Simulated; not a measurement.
# Where Ca sits on Pt(111)

Ca atoms on one face of a Pt(111) slab of four planes, one for every nine atoms of the outermost plane. The atoms were relaxed with PBE. Deeper planes are drawn paler.

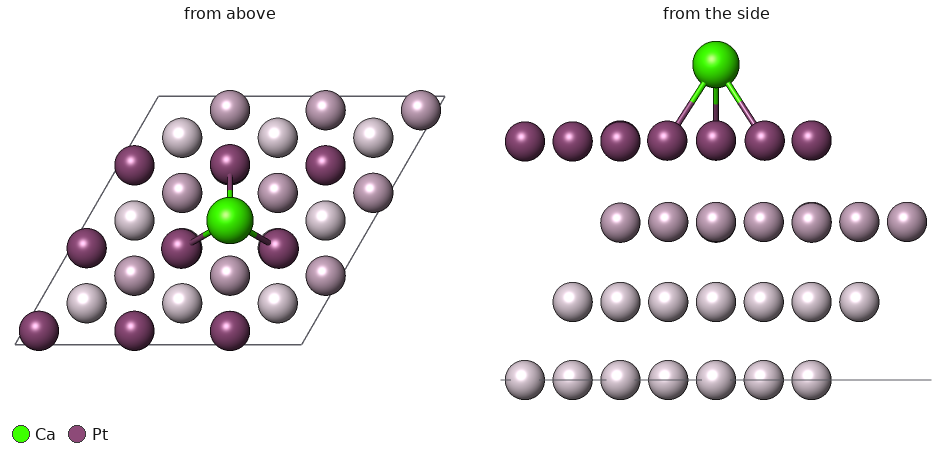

Each Ca sits in a hollow between three atoms, 2.21 Å above the outermost plane of Pt, with Ca–Pt distances of 2.75 Å. No atom of the second plane lies below it, which makes it the fcc hollow. Whether another site would be lower in energy isn't told by this run.

Run time: 17 min on 4 threads of Arm Neoverse V1, shared host (relaxation of atoms, PBE, CaPt36, 37 atoms, k-mesh 4×4×1, cutoff 420 eV).
